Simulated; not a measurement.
# The perfect armchair graphene nanoribbon (N = 13, H edges), part 3 of 4

Wanted: the relaxed geometry and the bands of the armchair graphene nanoribbon (N = 13, H edges).

DFT PBE, plane waves, PAW; relaxation of a wire's period (the session's first sound run).

So far, band gap (eV): step 4 (another level of theory, level LDA, cutoff 420 eV, LDA PBE) 0.868; step 5 (RPBE PBE) 0.871; step 6 (r2SCAN PBE, cutoff 500 eV) 0.926.

## (9) Strain along the wire, period over the relaxed period 1.03, k-mesh 1×1×14

This step: DFT PBE, plane waves, PAW; relaxation at a fixed period.

The period is set to 1.03 times the relaxed one and the atoms relax within it: strain changes bond lengths and angles, which shifts the bands against each other. Against the first PBE run of this kind, the mesh along the wire has 14 points against 19.

The cell differs from the one that the last finished run ended in (c 4.287 → 4.415 Å).

The input, input.yaml:

```yaml
crystal:
  lattice:
    - [23.61, 0.0, 0.0]
    - [0.0, 7.0, 0.0]
    - [0.0, 0.0, 4.415322119]
  atoms:
    - { symbol: C, position: [0.187850376, 0.5, 0.006908207] }
    - { symbol: C, position: [0.291011693, 0.5, 0.999836789] }
    - { symbol: C, position: [0.39562955, 0.5, 0.999796821] }
    - { symbol: C, position: [0.5, 0.5, 0.000536815] }
    - { symbol: C, position: [0.60437045, 0.5, 0.999796821] }
    - { symbol: C, position: [0.708988307, 0.5, 0.999836789] }
    - { symbol: C, position: [0.812149624, 0.5, 0.006908207] }
    - { symbol: C, position: [0.187850376, 0.5, 0.326425127] }
    - { symbol: C, position: [0.291011693, 0.5, 0.333496544] }
    - { symbol: C, position: [0.39562955, 0.5, 0.333536513] }
    - { symbol: C, position: [0.5, 0.5, 0.332796518] }
    - { symbol: C, position: [0.60437045, 0.5, 0.333536513] }
    - { symbol: C, position: [0.708988307, 0.5, 0.333496544] }
    - { symbol: C, position: [0.812149624, 0.5, 0.326425127] }
    - { symbol: H, position: [0.147291739, 0.5, 0.446586653] }
    - { symbol: H, position: [0.852708261, 0.5, 0.446586653] }
    - { symbol: C, position: [0.238906238, 0.5, 0.49895498] }
    - { symbol: C, position: [0.343443564, 0.5, 0.500784911] }
    - { symbol: C, position: [0.447735988, 0.5, 0.499970887] }
    - { symbol: C, position: [0.552264012, 0.5, 0.499970887] }
    - { symbol: C, position: [0.656556436, 0.5, 0.500784911] }
    - { symbol: C, position: [0.761093762, 0.5, 0.49895498] }
    - { symbol: C, position: [0.238906238, 0.5, 0.834378353] }
    - { symbol: C, position: [0.343443564, 0.5, 0.832548423] }
    - { symbol: C, position: [0.447735988, 0.5, 0.833362447] }
    - { symbol: C, position: [0.552264012, 0.5, 0.833362447] }
    - { symbol: C, position: [0.656556436, 0.5, 0.832548423] }
    - { symbol: C, position: [0.761093762, 0.5, 0.834378353] }
    - { symbol: H, position: [0.147291739, 0.5, 0.88674668] }
    - { symbol: H, position: [0.852708261, 0.5, 0.88674668] }
kpoints:
  mp_grid: { grid: [1, 1, 14] }
  band_path: { path: ["Γ", Z], npoints: 50 }
scf:
  occupations: { method: fermi_dirac, width: 0.05 }
hamiltonian:
  xc: pbe
relax:
  max_steps: 40
  f_tol: 0.02
output:
  stress: true
```

On the command line:

```sh
dft run input.yaml --threads 8 --pin off --max-ram 16384MiB --backend cpu --events-out ev --progress --plain --runs-dir out
```

Numbers of over 12 decimals in the logs are rounded to 6 here.

Log:

```text
Warning: output.stress: scf.convergence.dr2_threshold = 1e-7 eV (the SCF's general default) is looser than the 3e-9 eV advised for a printed stress (1e-10 eV for each atom of the cell: 30). What an SCF threshold leaves in a stress goes as its square root, and in the free energy as the threshold itself, and one threshold admits the most on a small cell: [figures from the program's tests cut] Every solve of this run an [...]
[...]
Crystal: 30 atoms, lattice volume = 729.720 Å³
Basis set: ecut = 420 eV, 14271 PW (Γ), exchange–correlation on 320×96×60 points (8 copies of the dense FFT grid, shifted against one another)
Bands: 84, of which v1, the nominal top of the filled ones, is band 54 counted from 1 (53 counted from 0)
Symmetry: 8 space group operations
[...]
k-points: 8 of 14
[...]
SCF iter   1: F=—  HF=-6587.072024 eV  |F-HF|=—  |Δ(HF+E_count)|=         —  Δρ=2.67e-3  dr2=1.54e-1  ethr=1.77e-3  ⟨swp⟩=10.1  Hψ=3977  notcnv=0  defer=116
[...]
SCF iter   7: F=-6587.038893 eV  HF=-6587.038894 eV  |F-HF|=6.39e-7  |Δ(HF+E_count)|=   1.42e-5  Δρ=1.48e-5  dr2=2.05e-6  ethr=9.26e-9  ⟨swp⟩=4.0  Hψ=1975  notcnv=0
SCF 1 converged in 7 iterations: F = -6587.038893 eV  dr2 = 2.05e-6
[...]
relax step   1: F+E_penalty+E_count = -6587.03889348 eV  Δ(F+E_penalty+E_count) = +0.000e0 eV  max|allowed force component| = 8.395e-1 eV/Å  Δτ_max = 0.0000 Å  (7 SCF iters, dr2 threshold 1.00e-5 eV, accepted)
[...]
SCF iter   6: F=-6587.098088 eV  HF=-6587.098092 eV  |F-HF|=4.42e-6  |Δ(HF+E_count)|=   1.75e-5  Δρ=3.39e-5  dr2=9.22e-6  ethr=4.08e-8  ⟨swp⟩=3.0  Hψ=2221  notcnv=0
SCF 2 converged in 6 iterations: F = -6587.098088 eV  dr2 = 9.22e-6
[...]
relax step   2: F+E_penalty+E_count = -6587.09808798 eV  Δ(F+E_penalty+E_count) = -5.919e-2 eV  max|allowed force component| = 2.704e-1 eV/Å  Δτ_max = 0.0395 Å  (6 SCF iters, dr2 threshold 4.40e-5 eV, accepted)
SCF iter   1: F=—  HF=-6587.105332 eV  |F-HF|=—  |Δ(HF+E_count)|=         —  Δρ=1.27e-3  dr2=6.71e-3  ethr=5.89e-5  ⟨swp⟩=3.4  Hψ=1425  notcnv=0  defer=191
[...]
SCF iter   6: F=-6587.103987 eV  HF=-6587.103987 eV  |F-HF|=2.10e-8  |Δ(HF+E_count)|=   2.11e-7  Δρ=8.60e-6  dr2=4.58e-7  ethr=4.23e-9  ⟨swp⟩=4.0  Hψ=1917  notcnv=0
SCF 3 converged in 6 iterations: F = -6587.103987 eV  dr2 = 4.58e-7
[...]
relax step   3: F+E_penalty+E_count = -6587.10398711 eV  Δ(F+E_penalty+E_count) = -5.899e-3 eV  max|allowed force component| = 5.146e-2 eV/Å  Δτ_max = 0.0142 Å  (6 SCF iters, dr2 threshold 4.57e-6 eV, accepted)
SCF iter   1: F=—  HF=-6587.103836 eV  |F-HF|=—  |Δ(HF+E_count)|=         —  Δρ=7.51e-5  dr2=3.04e-5  ethr=1.66e-7  ⟨swp⟩=2.1  Hψ=1275  notcnv=0  defer=191
[...]
SCF iter   4: F=-6587.104096 eV  HF=-6587.104096 eV  |F-HF|=4.01e-8  |Δ(HF+E_count)|=   1.70e-8  Δρ=2.57e-6  dr2=7.06e-8  ethr=9.26e-11  ⟨swp⟩=5.0  Hψ=2183  notcnv=0
SCF 4 converged in 4 iterations: F = -6587.104096 eV  dr2 = 7.06e-8
relax step   4: F+E_penalty+E_count = -6587.10409615 eV  Δ(F+E_penalty+E_count) = -1.090e-4 eV  max|allowed force component| = 1.437e-2 eV/Å  Δτ_max = 0.0008 Å  (4 SCF iters, accepted)
[...]
the search or the solves at the SCF's close seem to have found levels that the self-consistency loop had missed (the run counts 1). By its estimate they hold under 1e-12 electrons; where the run keeps them, the occupations were computed again with them
[...]
SCF converged after 4 iterations
Free energy (F): -6587.104096 eV
[...]
Internal energy: -6587.103625 eV  (E = F + TS)
E sigma→0 (E₀):  -6587.103861 eV
Entropy (-TS):   -0.000471 eV (-0.016 meV/atom)
Fermi energy:    -0.454809 eV
[...]
--- Forces (eV/Å), atoms counted from 1 ---
  atom   1  C     -0.00128872    -0.00000000    -0.00234655
  atom   2  C      0.00173768    -0.00000000     0.00664706
  atom   3  C      0.00103571    -0.00000000     0.00399014
  atom   4  C     -0.00000000     0.00000000     0.00413267
  atom   5  C     -0.00103571     0.00000000     0.00399014
  atom   6  C     -0.00173768     0.00000000     0.00664706
  atom   7  C      0.00128872     0.00000000    -0.00234655
  atom   8  C     -0.00128872    -0.00000000     0.00234655
  atom   9  C      0.00173768    -0.00000000    -0.00664706
  atom  10  C      0.00103571     0.00000000    -0.00399014
  atom  11  C      0.00000000    -0.00000000    -0.00413267
  atom  12  C     -0.00103571     0.00000000    -0.00399014
  atom  13  C     -0.00173768     0.00000000    -0.00664706
  atom  14  C      0.00128872     0.00000000     0.00234655
  atom  15  H     -0.00264734    -0.00000000     0.00007940
  atom  16  H      0.00264734    -0.00000000     0.00007940
  atom  17  C      0.00130696    -0.00000000     0.01437253
  atom  18  C     -0.00162445     0.00000000     0.00166471
  atom  19  C     -0.00057812     0.00000000     0.00353402
  atom  20  C      0.00057812    -0.00000000     0.00353402
  atom  21  C      0.00162445    -0.00000000     0.00166471
  atom  22  C     -0.00130696    -0.00000000     0.01437253
  atom  23  C      0.00130696     0.00000000    -0.01437253
  atom  24  C     -0.00162445     0.00000000    -0.00166471
  atom  25  C     -0.00057812     0.00000000    -0.00353402
  atom  26  C      0.00057812    -0.00000000    -0.00353402
  atom  27  C      0.00162445     0.00000000    -0.00166471
  atom  28  C     -0.00130696     0.00000000    -0.01437253
  atom  29  H     -0.00264734     0.00000000    -0.00007940
  atom  30  H      0.00264734     0.00000000    -0.00007940
  max |Σ_I F_I| component: 1.34e-18 eV/Å
--- Stress (GPa, compression-positive) ---
        0.016687      -0.000000      -0.000000
       -0.000000       0.131203      -0.000000
       -0.000000      -0.000000      -8.711617
  P = ⅓ Tr σ = -2.8546 GPa (-28.546 kbar)
--- Band table (eV; the first three rows and the last of 8) ---
  k-point 0: bands = [... 50 lower, -1.9752, -1.8245, -1.2097, -0.7173, -0.1922, 0.2091, 0.7790, 0.9885, ... 26 higher]
  k-point 1: bands = [... 50 lower, -2.1664, -1.8528, -1.4655, -1.0192, 0.0978, 0.4728, 0.9879, 0.9939, ... 26 higher]
  k-point 2: bands = [... 50 lower, -2.6136, -2.0132, -1.9005, -1.4930, 0.5390, 0.9745, 1.0257, 1.5144, ... 26 higher]
  k-point 7: bands = [... 50 lower, -3.6992, -3.1265, -2.9396, -2.6690, 1.3254, 1.6867, 1.8855, 2.7242, ... 26 higher]
--- Relaxed structure (4 steps of the walk, 4 accepted, 0 SCFs on fresh bases) ---
  F+E_penalty+E_count = -6587.10409615 eV   max|allowed force component| = 1.437e-2 eV/Å
  atoms:
    - { symbol: C, position: [0.189649, 0.5, 0.00977491] }
    - { symbol: C, position: [0.291982, 0.5, 1.000419] }
    - { symbol: C, position: [0.396090, 0.5, 1.000301] }
    - { symbol: C, position: [0.500000, 0.5, 0.00111787] }
    - { symbol: C, position: [0.603910, 0.5, 1.000301] }
    - { symbol: C, position: [0.708018, 0.5, 1.000419] }
    - { symbol: C, position: [0.810351, 0.5, 0.00977491] }
    - { symbol: C, position: [0.189649, 0.5, 0.323558] }
    - { symbol: C, position: [0.291982, 0.5, 0.332914] }
    - { symbol: C, position: [0.396090, 0.5, 0.333032] }
    - { symbol: C, position: [0.500000, 0.5, 0.332215] }
    - { symbol: C, position: [0.603910, 0.5, 0.333032] }
    - { symbol: C, position: [0.708018, 0.5, 0.332914] }
    - { symbol: C, position: [0.810351, 0.5, 0.323558] }
    - { symbol: H, position: [0.148677, 0.5, 0.437081] }
    - { symbol: H, position: [0.851323, 0.5, 0.437081] }
    - { symbol: C, position: [0.240048, 0.5, 0.499572] }
    - { symbol: C, position: [0.344181, 0.5, 0.501415] }
    - { symbol: C, position: [0.447991, 0.5, 0.500580] }
    - { symbol: C, position: [0.552009, 0.5, 0.500580] }
    - { symbol: C, position: [0.655819, 0.5, 0.501415] }
    - { symbol: C, position: [0.759952, 0.5, 0.499572] }
    - { symbol: C, position: [0.240048, 0.5, 0.833761] }
    - { symbol: C, position: [0.344181, 0.5, 0.831918] }
    - { symbol: C, position: [0.447991, 0.5, 0.832753] }
    - { symbol: C, position: [0.552009, 0.5, 0.832753] }
    - { symbol: C, position: [0.655819, 0.5, 0.831918] }
    - { symbol: C, position: [0.759952, 0.5, 0.833761] }
    - { symbol: H, position: [0.148677, 0.5, 0.896253] }
    - { symbol: H, position: [0.851323, 0.5, 0.896253] }
```

Wall time 38 s (8 threads of Arm Neoverse V1, shared host); peak memory 3.4 GiB; 4.8 min of CPU time.

Step by step:

| step | energy less that of the first step (eV) | largest force component (eV/Å) |
| --- | --- | --- |
| 1 | 0.0000 | 0.8395 |
| 2 | -0.0592 | 0.2704 |
| 3 | -0.0651 | 0.0515 |
| 4 | -0.0652 | 0.0144 |

The run keeps the 8 symmetry operations that it works with, so distortions that break them were not tested.

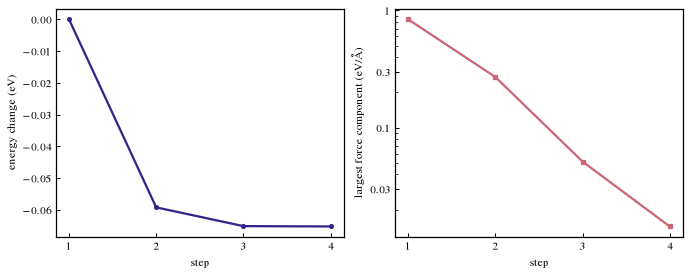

Energy and largest force along the relaxation.

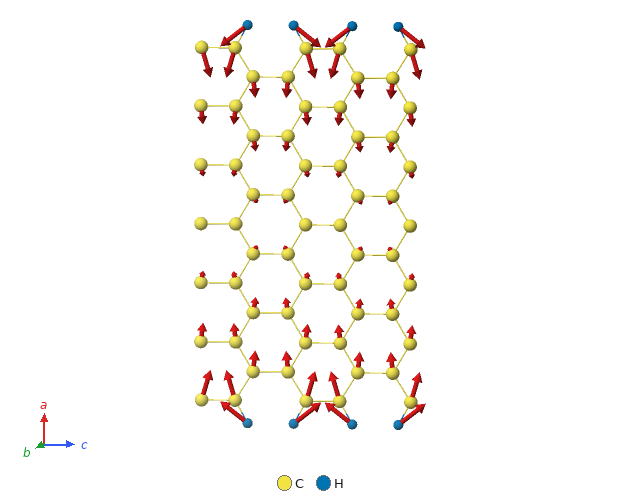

Displacements in the relaxation, exaggerated; the longest in the cell stands for 0.05 Å. 1×1×2 cells are drawn. Some periodic images of atoms are drawn too.

The atoms that moved most (Å):

| atom | dx | dy | dz | length |
| --- | --- | --- | --- | --- |
| H30 | -0.033 | 0.000 | 0.042 | 0.053 |
| H29 | 0.033 | 0.000 | 0.042 | 0.053 |
| H16 | -0.033 | 0.000 | -0.042 | 0.053 |
| H15 | 0.033 | 0.000 | -0.042 | 0.053 |
| C14 | -0.042 | 0.000 | -0.013 | 0.044 |
| C8 | 0.042 | 0.000 | -0.013 | 0.044 |
| C7 | -0.042 | 0.000 | 0.013 | 0.044 |
| C1 | 0.042 | 0.000 | 0.013 | 0.044 |

The relaxed structure:

```xyz
30
Lattice="23.6100 0.0000 0.0000 0.0000 7.0000 0.0000 0.0000 0.0000 4.4153" Properties=species:S:1:pos:R:3
C     4.4776    3.5000    0.0432
C     6.8937    3.5000    4.4172
C     9.3517    3.5000    4.4167
C    11.8050    3.5000    0.0049
C    14.2583    3.5000    4.4167
C    16.7163    3.5000    4.4172
C    19.1324    3.5000    0.0432
C     4.4776    3.5000    1.4286
C     6.8937    3.5000    1.4699
C     9.3517    3.5000    1.4704
C    11.8050    3.5000    1.4668
C    14.2583    3.5000    1.4704
C    16.7163    3.5000    1.4699
C    19.1324    3.5000    1.4286
H     3.5103    3.5000    1.9299
H    20.0997    3.5000    1.9299
C     5.6675    3.5000    2.2058
C     8.1261    3.5000    2.2139
C    10.5771    3.5000    2.2102
C    13.0329    3.5000    2.2102
C    15.4839    3.5000    2.2139
C    17.9425    3.5000    2.2058
C     5.6675    3.5000    3.6813
C     8.1261    3.5000    3.6732
C    10.5771    3.5000    3.6769
C    13.0329    3.5000    3.6769
C    15.4839    3.5000    3.6732
C    17.9425    3.5000    3.6813
H     3.5103    3.5000    3.9572
H    20.0997    3.5000    3.9572
```

Numbers from this step:

* energy at zero smearing: -6587.1039 eV
* band gap: 0.5251 eV

The electronic bands at the labelled points (eV, zero at the Fermi level):

| point | band 51 | band 52 | band 53 | band 54 | band 55 | band 56 | band 57 | band 58 |
| --- | --- | --- | --- | --- | --- | --- | --- | --- |
| Γ | -1.52 | -1.37 | -0.75 | -0.26 | 0.26 | 0.66 | 1.23 | 1.44 |
| Z | -3.24 | -2.67 | -2.48 | -2.21 | 1.78 | 2.14 | 2.34 | 3.18 |

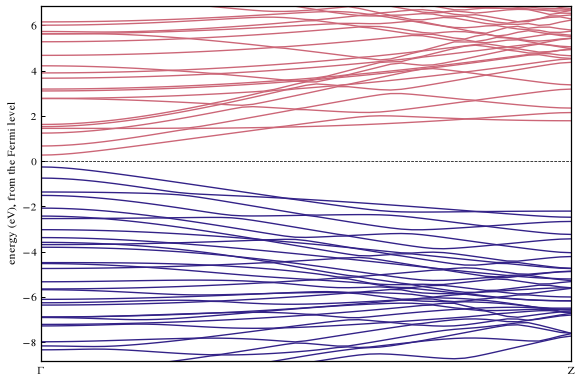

Electronic bands along the path; lines of filled and empty bands in two colours.

The gap is 0.525 eV.

First to last step the energy falls by 0.065 eV; the largest move, 0.05 Å, is that of H30 and 3 other atoms alike. The path shows a direct gap of 0.53 eV (valence top at Γ, conduction bottom at Γ).

## (10) Strain along the wire, period over the relaxed period 1.1, k-mesh 1×1×13

The period is set to 1.1 times the relaxed one and the atoms relax within it: strain changes bond lengths and angles, which shifts the bands against each other. Against the first PBE run of this kind, the mesh along the wire has 13 points against 19.

The cell differs from the one that the last finished run ended in (c 4.415 → 4.715 Å).

Edit input.yaml of step 9 so:

```diff
@@ -4,3 +4,3 @@
     - [0.0, 7.0, 0.0]
-    - [0.0, 0.0, 4.415322119]
+    - [0.0, 0.0, 4.7153925543]
   atoms:
@@ -37,3 +37,3 @@
 kpoints:
-  mp_grid: { grid: [1, 1, 14] }
+  mp_grid: { grid: [1, 1, 13] }
   band_path: { path: ["Γ", Z], npoints: 50 }
```

Log:

```text
[...]
Crystal: 30 atoms, lattice volume = 779.313 Å³
Basis set: ecut = 420 eV, 15207 PW (Γ), exchange–correlation on 320×96×64 points (8 copies of the dense FFT grid, shifted against one another)
Bands: 84, of which v1, the nominal top of the filled ones, is band 54 counted from 1 (53 counted from 0)
Symmetry: 8 space group operations
[...]
- { symbol: H, position: [0.848978, 0.500000, 0.415669] }
[...]
- { symbol: C, position: [0.448519, 0.500000, 0.833087] }
    - { symbol: C, position: [0.551481, 0.500000, 0.833087] }
    - { symbol: C, position: [0.654520, 0.500000, 0.833934] }
    - { symbol: C, position: [0.758261, 0.500000, 0.835893] }
    - { symbol: H, position: [0.151022, 0.500000, 0.917664] }
    - { symbol: H, position: [0.848978, 0.500000, 0.917664] }
[key lines of the parts left out:]
SCF converged after 6 iterations
Free energy (F): -6581.950015 eV
Fermi energy:    -0.804856 eV
P = ⅓ Tr σ = -7.7018 GPa (-77.018 kbar)
```

It took 39 s on 8 threads; peak memory 3.6 GiB.

The steps of the relaxation:

| step | energy less that of the first step (eV) | largest force component (eV/Å) |
| --- | --- | --- |
| 1 | 0.0000 | 1.4486 |
| 2 | -0.4980 | 0.5274 |
| 3 | -0.5433 | 0.3409 |
| 4 | -0.5553 | 0.0755 |
| 5 | -0.5561 | 0.0108 |

Forces are held to the 8 operations that the run works with; a distortion that breaks them can't arise in this run.

The atoms that moved most (Å):

| atom | dx | dy | dz | length |
| --- | --- | --- | --- | --- |
| H30 | -0.088 | 0.000 | 0.146 | 0.170 |
| H29 | 0.088 | 0.000 | 0.146 | 0.170 |
| H16 | -0.088 | 0.000 | -0.146 | 0.170 |
| H15 | 0.088 | 0.000 | -0.146 | 0.170 |
| C14 | -0.121 | 0.000 | -0.040 | 0.127 |
| C8 | 0.121 | 0.000 | -0.040 | 0.127 |
| C7 | -0.121 | 0.000 | 0.040 | 0.127 |
| C1 | 0.121 | 0.000 | 0.040 | 0.127 |

Final coordinates:

```cif
data_structure
_symmetry_space_group_name_H-M 'P 1'
_symmetry_Int_Tables_number 1
_cell_length_a 23.6100
_cell_length_b 7.0000
_cell_length_c 4.7154
_cell_angle_alpha 90.000
_cell_angle_beta 90.000
_cell_angle_gamma 90.000
_cell_volume 779.31
loop_
_atom_site_label
_atom_site_type_symbol
_atom_site_fract_x
_atom_site_fract_y
_atom_site_fract_z
_atom_site_occupancy
C1 C 0.19296 0.50000 0.01548 1
C2 C 0.29364 0.50000 0.99992 1
C3 C 0.39672 0.50000 0.99886 1
C4 C 0.50000 0.50000 0.99847 1
C5 C 0.60328 0.50000 0.99886 1
C6 C 0.70636 0.50000 0.99992 1
C7 C 0.80704 0.50000 0.01548 1
C8 C 0.19296 0.50000 0.31786 1
C9 C 0.29364 0.50000 0.33341 1
C10 C 0.39672 0.50000 0.33448 1
C11 C 0.50000 0.50000 0.33487 1
C12 C 0.60328 0.50000 0.33448 1
C13 C 0.70636 0.50000 0.33341 1
C14 C 0.80704 0.50000 0.31786 1
H15 H 0.15102 0.50000 0.41567 1
H16 H 0.84898 0.50000 0.41567 1
C17 C 0.24174 0.50000 0.49744 1
C18 C 0.34548 0.50000 0.49940 1
C19 C 0.44852 0.50000 0.50025 1
C20 C 0.55148 0.50000 0.50025 1
C21 C 0.65452 0.50000 0.49940 1
C22 C 0.75826 0.50000 0.49744 1
C23 C 0.24174 0.50000 0.83589 1
C24 C 0.34548 0.50000 0.83393 1
C25 C 0.44852 0.50000 0.83309 1
C26 C 0.55148 0.50000 0.83309 1
C27 C 0.65452 0.50000 0.83393 1
C28 C 0.75826 0.50000 0.83589 1
H29 H 0.15102 0.50000 0.91766 1
H30 H 0.84898 0.50000 0.91766 1
```

Numbers from this step:

| Item | Value |
| --- | --- |
| energy at zero smearing | -6581.9493 eV |
| band gap | 0.4021 eV |

The gap is 0.402 eV.

Between step 9 and this run (period over the relaxed period 1.1 and k-mesh 1×1×13) the value for the band gap moves from 0.525 eV to 0.402 eV.

(Continued in part 4 of 4.)

[Logs are printed without paths, hosts, clocks, repeated set-up lines and the standing remarks that a program may print on its own settings, such as how far it seeks lower states.]

[Hosts, paths, dates, database ids (printed as entryN), source tags and the programs' standing remarks are cut or masked in the printed files.]
